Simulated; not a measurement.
# Relaxation around a Cu interstitial in SiC

A Cu interstitial in SiC, a crystal with space group F4̄3m: neutral, in a supercell of 55 atoms whose total spin moment was set to 1 μB. The atoms were relaxed with r²SCAN.

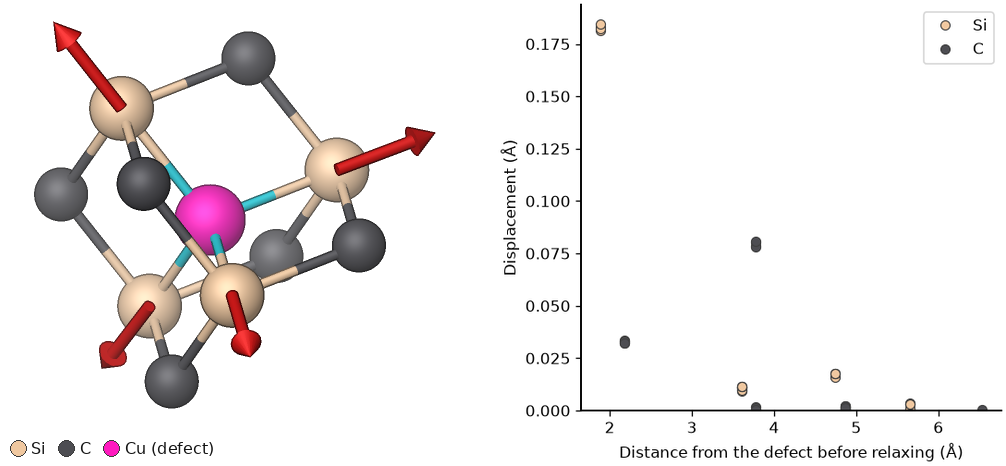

Left: the surroundings of the defect before relaxing, with arrows 8 times as long as the displacements. Right: how far each other atom moves.

The nearest neighbours of the Cu atom are four Si. Their distance from it grows from 1.89 to 2.07 Å on average. The largest displacement of another atom is 0.18 Å; beyond 4.6 Å, half the shortest distance between a defect and its periodic image, no atom moves by more than 0.02 Å.

Measured cost: 7 min on 4 threads of Arm Neoverse V1, shared host (relaxation of atoms, r2SCAN, spin-polarised, CuSi27C27, 55 atoms, k-mesh 2×2×2, cutoff 500 eV).
